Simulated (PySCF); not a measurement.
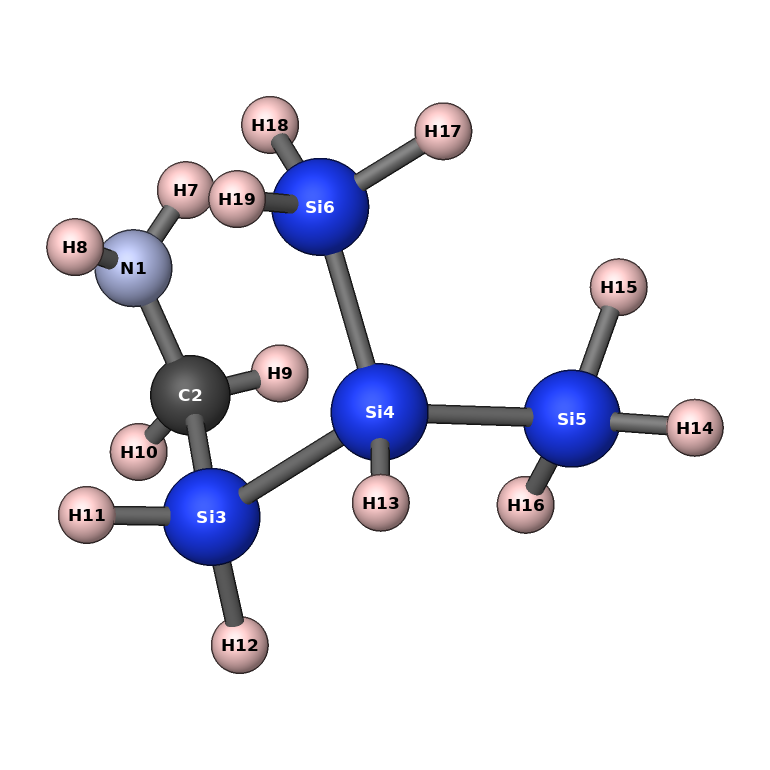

Geometry: a frame of a GFN2-xTB molecular-dynamics simulation, not a minimum. Properties computed with GIAO PBE0/pcSseg-1 NMR shielding, non-relativistic, gas phase (PySCF 2.14.0). Principal shieldings σ11 ≤ σ22 ≤ σ33, span Ω = σ33 − σ11, skew κ = 3(σiso − σ22)/Ω.

Give the shielding tensors of the N atoms.

```
atom    σ11    σ22    σ33   σiso      Ω     κ
  N1  187.0  221.4  295.1  234.5  108.2  0.36
```

Shieldings and span in ppm.

Time and hardware: the PBE0/pcSseg-1 NMR shielding run behind this (19 atoms in its input) needed 79 s (wall time) on one thread (processor not recorded).
